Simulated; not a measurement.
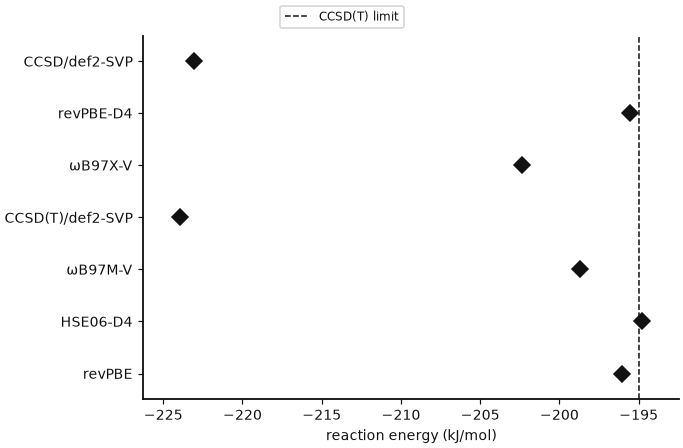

Electronic reaction energy of CH₃F₂Sc ([CH3][Sc]([F])[F]) + H₂O (O) → ScHOF₂ ([OH][Sc]([F])[F]) + CH₄ (C) (SMILES in brackets) at several levels (functionals in def2-TZVPP unless a basis is named), isolated molecules at PBE0-D4 triple-zeta geometries, minima by their frequencies, no zero-point or thermal terms. The line is frozen-core CCSD(T) at the basis limit (MP2 extrapolated from triple and quadruple zeta, plus CCSD(T) less MP2 in a smaller set). No dispersion term is added to revPBE. The distance of CCSD/def2-SVP and CCSD(T)/def2-SVP to the limit includes basis error. The limit lies 5.5 kJ/mol from CCSD(T)/def2-TZVPP, so the line itself is uncertain by a part of that.

**What range do the values span, the line included?**

From −223.9 kJ/mol (CCSD(T)/def2-SVP) to −194.8 kJ/mol (HSE06-D4).

**Which level comes closest to the line (CCSD(T) limit), and which misses most?**

Closest HSE06-D4 (−194.8 kJ/mol), against −195.0 kJ/mol; farthest CCSD(T)/def2-SVP (−223.9 kJ/mol).

Note: no scalar relativity up to krypton; outer-core shells are correlated without core-valence functions, which makes the correlated values less sure.
